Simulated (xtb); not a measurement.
## Geometry relaxation, with input and output: CH5BClF2S2Si (charge −1) (part 1 of 5)

- system: CH5BClF2S2Si, charge −1
- method: GFN1-xTB (xtb 6.7.1 later snapshot)

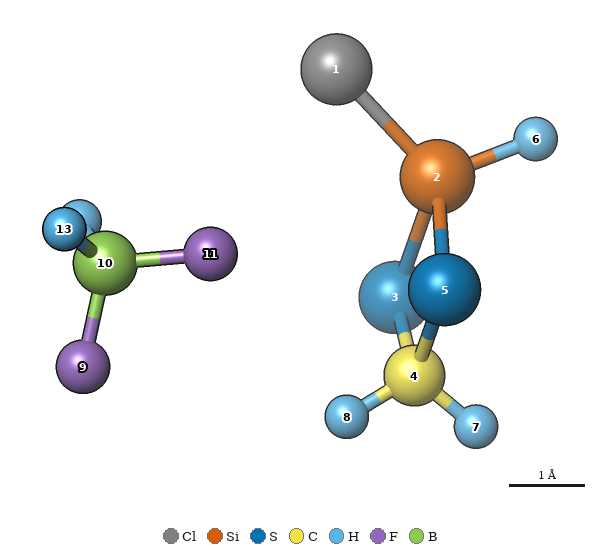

*The input geometry (ball-and-stick view, seen at a tilt; atoms are numbered from 1 in the order of the input).*

### The input (start.xyz)
```
13
CH5BClF2S2Si
Cl    -1.90311000     0.96540000     2.08905000
Si    -0.18503000     0.68448000     1.11100000
S     -0.21708000     1.06240000    -1.00767000
C      0.27007000    -0.69234000    -1.15192000
S      0.27654000    -1.34284000     0.55501000
H      0.94545000     1.32794000     1.74934000
H      1.26387000    -0.77079000    -1.58581000
H     -0.45070000    -1.23425000    -1.75900000
F     -4.07624000    -2.28863000    -1.62548000
B     -4.18903000    -1.72683000    -0.32076000
F     -2.87723000    -1.66585000     0.23230000
H     -4.63673000    -0.58982000    -0.41322000
H     -4.88336000    -2.45983000     0.37288000
```

Machine: 1 thread of Arm Neoverse V2, 24 GiB of memory available, shared host.

Command:
```bash
xtb start.xyz --chrg -1 -u 0 --opt tight --gfn 1 > start.out
```

### Log
```
* xtb version 6.7.1
   ID    Z sym.   atoms
    1   17 Cl     1
    2   14 Si     2
    3   16 S      3, 5
    4    6 C      4
    5    1 H      6-8, 12, 13
    6    9 F      9, 11
    7    5 B      10

           -------------------------------------------------
          |                Calculation Setup                |
           -------------------------------------------------

          program call               : xtb start.xyz --chrg -1 -u 0 --opt tight --gfn 1
          coordinate file            : start.xyz
          omp threads                :                     1

molecular fragmentation (1/2 indicates fragments):
1111111122222
# atoms in fragment 1/2:     8     5
 fragment masses (1/2) :      142.70       50.82
CMA distance (Bohr)    :   7.618
constraining FC (au)   :  0.0500

           -------------------------------------------------
          |                 G F N 1 - x T B                 |
           -------------------------------------------------

      * Hamiltonian:
        H0-scaling (s, p, d)           1.850000    2.250000    2.000000
        zeta-weighting                 0.000000
      * Dispersion:
        s8                             2.400000
        a1                             0.630000
        a2                             5.000000
        s9                             0.000000
      * Repulsion:
        kExp                           1.500000
        rExp                           1.000000
      * Coulomb:
        alpha                          2.000000
        third order                    atomic
        anisotropic                    false
      * Halogen bond correction:
        rad-scale                      1.300000
        damping                        0.440000

          ...................................................
          :                      SETUP                      :
          :.................................................:
          :  # basis functions                  66          :
          :  # atomic orbitals                  62          :
          :  # shells                           30          :
          :  # electrons                        50          :
          :  # halogen bonds                     2          :
          :  max. iterations                   250          :
          :  Hamiltonian                  GFN1-xTB          :
          :  restarted?                      false          :
          :  GBSA solvation                  false          :
          :  PC potential                    false          :
          :  electronic temp.          300.0000000     K    :
          :  accuracy                    1.0000000          :
          :  -> integral cutoff          0.2500000E+02      :
          :  -> integral neglect         0.1000000E-07      :
          :  -> SCF convergence          0.1000000E-05 Eh   :
          :  -> wf. convergence          0.2000000E-04 e    :
          :  Broyden damping             0.4000000          :
          :  net charge                         -1          :
          :  unpaired electrons                  0          :
          ...................................................

 iter      E             dE          RMSdq      gap      omega  full diag
   1    -30.4907169 -0.304907E+02  0.724E+00    5.12       0.0  T
   2    -30.5311960 -0.404791E-01  0.427E+00    3.83       1.0  T
   3    -30.5227681  0.842787E-02  0.130E+00    2.16       1.0  T
   4    -30.5381012 -0.153331E-01  0.454E-01    1.93       1.0  T
   5    -30.5396548 -0.155361E-02  0.118E-01    1.85       1.0  T
   6    -30.5397854 -0.130613E-03  0.222E-02    1.84       1.3  T
   7    -30.5397890 -0.354589E-05  0.644E-03    1.85       4.3  T
   8    -30.5397893 -0.340738E-06  0.142E-03    1.85      19.5  T
   9    -30.5397893  0.654076E-08  0.988E-04    1.85      28.1  T
  10    -30.5397893 -0.863401E-08  0.292E-04    1.85      95.0  T
  11    -30.5397893 -0.781352E-09  0.402E-05    1.85     689.7  T
  12    -30.5397893 -0.223501E-10  0.106E-05    1.85    2611.2  T

   *** convergence criteria satisfied after 12 iterations ***

         #    Occupation            Energy/Eh            Energy/eV
      -------------------------------------------------------------
         1        2.0000           -0.7997885             -21.7634
       ...           ...                  ...                  ...
        19        2.0000           -0.2764041              -7.5213
        20        2.0000           -0.2730278              -7.4295
        21        2.0000           -0.2676214              -7.2824
        22        2.0000           -0.2422975              -6.5932
        23        2.0000           -0.2323543              -6.3227
        24        2.0000           -0.2136809              -5.8146
        25        2.0000           -0.1692478              -4.6055 (HOMO)
        26                         -0.1011810              -2.7533 (LUMO)
        27                         -0.0810341              -2.2050
        28                         -0.0376742              -1.0252
        29                         -0.0300158              -0.8168
        30                          0.0106603               0.2901
       ...                                ...                  ...
        62                          1.5913654              43.3033
      -------------------------------------------------------------
                  HL-Gap            0.0680669 Eh            1.8522 eV
             Fermi-level           -0.1352144 Eh           -3.6794 eV

 SCC (total)                   0 d,  0 h,  0 min,  0.015 sec
 SCC setup                      ...        0 min,  0.000 sec (  0.596%)
 Dispersion                     ...        0 min,  0.000 sec (  0.245%)
 classical contributions        ...        0 min,  0.000 sec (  0.078%)
 integral evaluation            ...        0 min,  0.003 sec ( 21.135%)
 iterations                     ...        0 min,  0.006 sec ( 39.912%)
 molecular gradient             ...        0 min,  0.006 sec ( 37.094%)
 printout                       ...        0 min,  0.000 sec (  0.862%)

         :::::::::::::::::::::::::::::::::::::::::::::::::::::
         ::                     SUMMARY                     ::
         :::::::::::::::::::::::::::::::::::::::::::::::::::::
         :: total energy             -30.419947526371 Eh    ::
         :: gradient norm              0.045224189100 Eh/a0 ::
         :: HOMO-LUMO gap              1.852193551235 eV    ::
         ::.................................................::
         :: SCC energy               -30.539789338312 Eh    ::
         :: -> electrostatic           0.200538540229 Eh    ::
         :: repulsion energy           0.126502565804 Eh    ::
         :: dispersion energy         -0.006660753863 Eh    ::
         :: halogen bond corr.         0.000000000000 Eh    ::
         :: add. restraining           0.000000000000 Eh    ::
         :: total charge              -1.000000000000 e     ::
         :::::::::::::::::::::::::::::::::::::::::::::::::::::

      -----------------------------------------------------------
     |                   =====================                   |
     |                        A N C O P T                        |
     |                   =====================                   |
     |               Approximate Normal Coordinate               |
     |                Rational Function Optimizer                |
      -----------------------------------------------------------

          ...................................................
          :                      SETUP                      :
          :.................................................:
          :   optimization level             tight          :
          :   max. optcycles                   200          :
          :   ANC micro-cycles                  20          :
          :   degrees of freedom                33          :
          :.................................................:
          :   RF solver                   davidson          :
          :   write xtbopt.log                true          :
          :   linear?                        false          :
          :   energy convergence         0.1000000E-05 Eh   :
          :   grad. convergence          0.8000000E-03 Eh/α :
          :   maximum RF displ.          1.0000000          :
          :   Hlow (freq-cutoff)         0.1000000E-01      :
          :   Hmax (freq-cutoff)         5.0000000          :
          :   S6 in model hess.         20.0000000          :
          ...................................................

generating ANC from exact Hessian ...
Using Lindh-Hessian (1995)
 Shifting diagonal of input Hessian by    1.0098908681190700E-002
 Lowest  eigenvalues of input Hessian
    0.010000    0.000000    0.000000    0.000000    0.000000    0.000000
    0.000000    0.010230    0.010304    0.010411    0.010820    0.011014
    0.011955    0.013754    0.017603    0.018057    0.022222    0.042123
 Highest eigenvalues
    0.730611    0.916414    1.045525    1.073857    1.091003    1.287340

........................................................................
.............................. CYCLE    1 ..............................
........................................................................

 iter      E             dE          RMSdq      gap      omega  full diag
   1    -30.5397893 -0.305398E+02  0.707E-06    1.85       0.0  T
   2    -30.5397893 -0.397904E-12  0.111E-06    1.85   25004.6  T
   3    -30.5397893 -0.355271E-14  0.517E-07    1.85   53637.5  T
     SCC iter.                  ...        0 min,  0.002 sec
     gradient                   ...        0 min,  0.006 sec
 * total energy  :   -30.4199475 Eh     change       -0.7673862E-12 Eh
   gradient norm :     0.0452242 Eh/α   predicted     0.0000000E+00 (-100.00%)
   displ. norm   :     0.4305320 α      lambda       -0.1138374E-01
   maximum displ.:     0.3176466 α      in ANC's #12, #10, #22, ...

........................................................................
.............................. CYCLE    2 ..............................
........................................................................

 iter      E             dE          RMSdq      gap      omega  full diag
   1    -30.5444002 -0.305444E+02  0.258E-01    1.87       0.0  T
   2    -30.5449750 -0.574765E-03  0.119E-01    1.76       1.0  T
   3    -30.5450465 -0.715202E-04  0.620E-02    1.76       1.0  T
   4    -30.5450875 -0.409985E-04  0.192E-02    1.77       1.4  T
   5    -30.5450877 -0.183935E-06  0.447E-03    1.77       6.2  T
   6    -30.5450877 -0.602621E-07  0.155E-03    1.78      17.8  T
   7    -30.5450878 -0.153551E-07  0.214E-04    1.78     129.9  T
   8    -30.5450878 -0.107818E-09  0.741E-05    1.78     374.2  T
   9    -30.5450878 -0.267804E-10  0.105E-05    1.78    2632.0  T
     SCC iter.                  ...        0 min,  0.004 sec
     gradient                   ...        0 min,  0.006 sec
 * total energy  :   -30.4242690 Eh     change       -0.4321430E-02 Eh
   gradient norm :     0.0193566 Eh/α   predicted    -0.6746903E-02 (  56.13%)
   displ. norm   :     0.2040145 α      lambda       -0.1528874E-02
   maximum displ.:     0.1141658 α      in ANC's #6, #12, #2, ...

........................................................................
.............................. CYCLE    3 ..............................
........................................................................

 iter      E             dE          RMSdq      gap      omega  full diag
   1    -30.5448425 -0.305448E+02  0.612E-02    1.85       0.0  T
   2    -30.5448787 -0.361981E-04  0.291E-02    1.87       1.0  T
   3    -30.5448844 -0.569595E-05  0.143E-02    1.87       1.9  T
   4    -30.5448851 -0.714231E-06  0.502E-03    1.88       5.5  T
   5    -30.5448852 -0.124547E-06  0.184E-03    1.88      15.1  T
   6    -30.5448852 -0.281286E-07  0.478E-04    1.88      58.0  T
   7    -30.5448852 -0.471132E-09  0.949E-05    1.88     292.3  T
   8    -30.5448852 -0.480576E-10  0.266E-05    1.88    1041.5  T
     SCC iter.                  ...        0 min,  0.004 sec
     gradient                   ...        0 min,  0.006 sec
 * total energy  :   -30.4253194 Eh     change       -0.1050415E-02 Eh
   gradient norm :     0.0095233 Eh/α   predicted    -0.7962538E-03 ( -24.20%)
   displ. norm   :     0.3869442 α      lambda       -0.1195266E-02
   maximum displ.:     0.2480051 α      in ANC's #6, #2, #4, ...

........................................................................
.............................. CYCLE    4 ..............................
........................................................................

 iter      E             dE          RMSdq      gap      omega  full diag
   1    -30.5424015 -0.305424E+02  0.603E-02    1.99       0.0  T
   2    -30.5424342 -0.327117E-04  0.298E-02    2.03       1.0  T
   3    -30.5424403 -0.606773E-05  0.162E-02    2.04       1.7  T
   4    -30.5424408 -0.564525E-06  0.576E-03    2.05       4.8  T
   5    -30.5424410 -0.169370E-06  0.189E-03    2.06      14.7  T
   6    -30.5424410 -0.341145E-07  0.299E-04    2.06      92.6  T
   7    -30.5424410 -0.463164E-09  0.428E-05    2.06     648.3  T
   8    -30.5424410 -0.157137E-10  0.200E-05    2.06    1390.0  T
     SCC iter.                  ...        0 min,  0.004 sec
     gradient                   ...        0 min,  0.006 sec
 * total energy  :   -30.4262686 Eh     change       -0.9491786E-03 Eh
   gradient norm :     0.0085700 Eh/α   predicted    -0.6871152E-03 ( -27.61%)
   displ. norm   :     0.5789570 α      lambda       -0.1476361E-02
   maximum displ.:     0.3597439 α      in ANC's #6, #2, #4, ...

........................................................................
.............................. CYCLE    5 ..............................
........................................................................

 iter      E             dE          RMSdq      gap      omega  full diag
   1    -30.5405856 -0.305406E+02  0.941E-02    2.23       0.0  T
   2    -30.5406792 -0.936615E-04  0.402E-02    2.28       1.0  T
   3    -30.5406914 -0.121973E-04  0.207E-02    2.29       1.3  T
   4    -30.5406918 -0.395138E-06  0.480E-03    2.32       5.8  T
   5    -30.5406920 -0.173487E-06  0.204E-03    2.32      13.6  T
   6    -30.5406920 -0.359798E-07  0.177E-04    2.33     157.1  T
   7    -30.5406920 -0.230735E-09  0.681E-05    2.33     407.3  T
     SCC iter.                  ...        0 min,  0.003 sec
     gradient                   ...        0 min,  0.006 sec
 * total energy  :   -30.4274951 Eh     change       -0.1226528E-02 Eh
   gradient norm :     0.0184552 Eh/α   predicted    -0.9856275E-03 ( -19.64%)
   displ. norm   :     0.6032639 α      lambda       -0.1793827E-02
   maximum displ.:     0.3750476 α      in ANC's #6, #3, #5, ...

........................................................................
.............................. CYCLE    6 ..............................
........................................................................

 iter      E             dE          RMSdq      gap      omega  full diag
   1    -30.5408281 -0.305408E+02  0.773E-02    2.49       0.0  T
   2    -30.5408806 -0.524545E-04  0.359E-02    2.53       1.0  T
   3    -30.5408870 -0.648989E-05  0.171E-02    2.56       1.6  T
   4    -30.5408879 -0.832141E-06  0.481E-03    2.59       5.8  T
   5    -30.5408879 -0.573940E-07  0.250E-03    2.59      11.1  T
   6    -30.5408880 -0.425377E-07  0.335E-04    2.59      82.8  T
   7    -30.5408880 -0.141389E-08  0.112E-04    2.59     246.6  T
   8    -30.5408880 -0.120043E-09  0.420E-05    2.59     660.0  T
     SCC iter.                  ...        0 min,  0.004 sec
     gradient                   ...        0 min,  0.006 sec
 * total energy  :   -30.4290485 Eh     change       -0.1553414E-02 Eh
   gradient norm :     0.0240711 Eh/α   predicted    -0.1223321E-02 ( -21.25%)
   displ. norm   :     0.6055128 α      lambda       -0.2833362E-02
   maximum displ.:     0.3959752 α      in ANC's #6, #3, #5, ...

........................................................................
.............................. CYCLE    7 ..............................
........................................................................
```

Cost: the xtb run behind this (13 atoms in its input) took 0.41 s on one thread of Arm Neoverse V2. The machine was shared with other jobs.
